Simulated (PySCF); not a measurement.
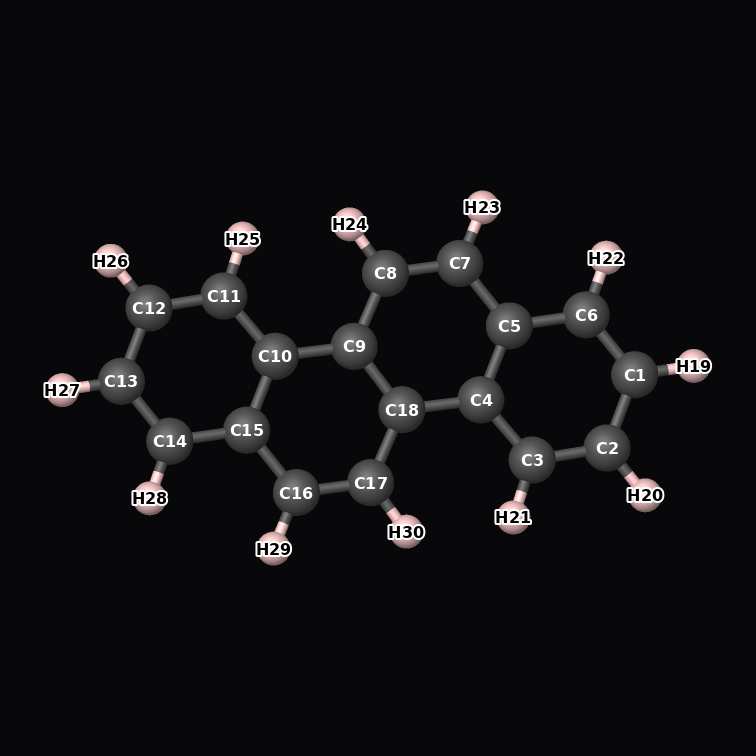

The geometry was computed by an optimisation with GFN2-xTB. No frequency run is at hand to confirm it as a minimum. Method: delta-SCF UKS SCAN, pcX-2 on the ionised atom, pcseg-1 elsewhere, spin-free X2C (atomic blocks) (PySCF 2.14.0).

Give the core-electron binding energies (to vacuum) of C3 1s, C17 1s.

| atom | level | binding energy (eV) |
| --- | --- | --- |
| C3 | 1s | 289.7 |
| C17 | 1s | 289.7 |

Run time: the PySCF run behind this (30 atoms in its input) took 5 min on one thread of Arm Neoverse N1, with a peak memory of 0.7 GiB. The host was shared with other jobs.
